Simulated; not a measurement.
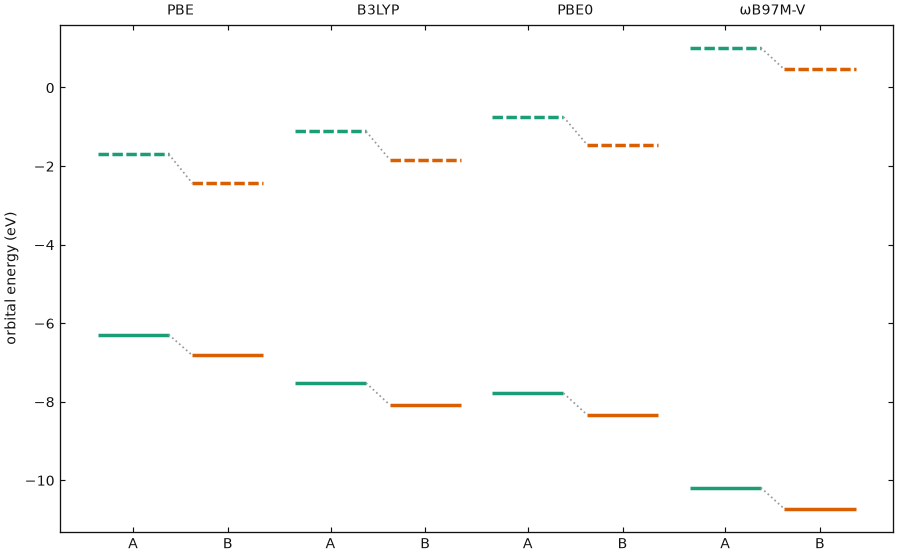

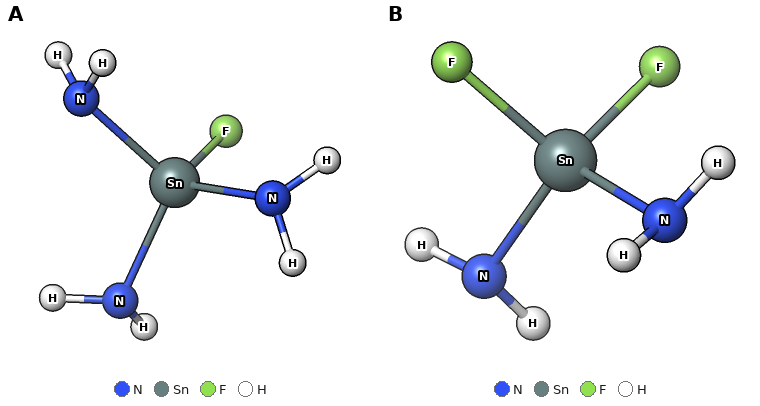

One change: A, SnN₃H₆F (SMILES [NH2][Sn]([NH2])([NH2])[F]), becomes B, SnN₂H₄F₂ (SMILES [NH2][Sn]([NH2])([F])[F]). NH₂ on Sn is replaced by F. HOMO (solid) and LUMO (dashed) computed in def2-TZVPP at PBE0-D4/def2-TZVP geometries, both minima by their frequencies, gas phase. Empty levels above zero depend strongly on the basis.

What does the change do to HOMO and LUMO?

PBE: the HOMO falls by 0.53 eV, the LUMO falls by 0.74 eV, and the separation goes from 4.60 to 4.38 eV. B3LYP: the HOMO falls by 0.56 eV, the LUMO falls by 0.72 eV, and the separation goes from 6.41 to 6.25 eV. PBE0: the HOMO falls by 0.55 eV, the LUMO falls by 0.71 eV, and the separation goes from 7.04 to 6.88 eV. ωB97M-V: the HOMO falls by 0.55 eV, the LUMO falls by 0.55 eV, and the separation goes from 11.20 to 11.19 eV.

Do the functionals agree on the effect?

They agree on the direction for both levels; the HOMO shift lies between −0.56 and −0.53 eV and the LUMO shift between −0.74 and −0.55 eV, while the separations themselves differ by up to 6.8 eV between functionals.

Caveats: core potentials past krypton; spin-orbit coupling is left out, and with Sn it can shift these values.
